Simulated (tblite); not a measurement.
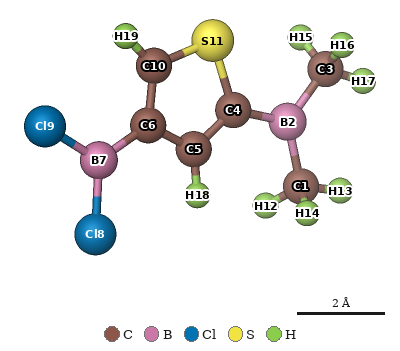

Starting structure of C6H8B2Cl2S. Style: ball-and-stick. Shown at a tilt.

Computed with tblite, GFN2-xTB geometry optimisation, gas phase.

```xyz
19

C    -2.0607   -1.4715   -0.1322
B    -1.6244    0.0099    0.1933
C    -2.6296    1.1262    0.6306
C    -0.1179    0.3558    0.1013
C     0.9255   -0.4688   -0.2261
C     2.2061    0.1433   -0.2300
B     3.5313   -0.5650   -0.5767
Cl    3.5533   -2.2304   -1.0090
Cl    5.0402    0.2762   -0.5296
C     2.0971    1.4705    0.1418
S     0.5042    1.9478    0.4571
H    -1.5767   -2.1856    0.5265
H    -3.1450   -1.6299   -0.0337
H    -1.7736   -1.7439   -1.1467
H    -2.3868    1.5406    1.6093
H    -2.5923    1.9768   -0.0456
H    -3.6720    0.8019    0.6701
H     0.7888   -1.5073   -0.4906
H     2.9031    2.1813    0.2324
```

### Predict the outcome.

The energy falls by 0.29 kcal/mol in 26 geometry steps. H14 moves most after the best rigid fit: 0.031 Å. Largest moves by element: H 0.031 Å, C 0.026 Å, Cl 0.022 Å, B 0.018 Å, S 0.007 Å. Among the contacts that change: C1–H13 1.100 → 1.087 Å, B2–C3 1.565 → 1.576 Å, C4–S11 1.746 → 1.753 Å, C10–H19 1.078 → 1.073 Å.

The structure at the end:

```xyz
19

C    -2.0864   -1.4713   -0.1290
B    -1.6178   -0.0025    0.2039
C    -2.6277    1.1302    0.6286
C    -0.1148    0.3374    0.1100
C     0.9331   -0.4726   -0.2336
C     2.2147    0.1458   -0.2268
B     3.5395   -0.5582   -0.5712
Cl    3.5649   -2.2244   -1.0122
Cl    5.0392    0.2977   -0.5247
C     2.0976    1.4733    0.1373
S     0.5007    1.9416    0.4594
H    -1.6011   -2.1943    0.5253
H    -3.1595   -1.6152   -0.0369
H    -1.8038   -1.7519   -1.1427
H    -2.3687    1.5322    1.6076
H    -2.5724    1.9752   -0.0569
H    -3.6642    0.8073    0.6690
H     0.8019   -1.5081   -0.4922
H     2.8952    2.1856    0.2276
```

Timing: the GFN2-xTB geometry optimisation behind this (19 atoms in its input) needed 0.25 s of wall time on 2 threads of Intel Xeon 6975P-C, with a peak memory of 0.18 GiB. The host was shared with other jobs, which can slow a run.
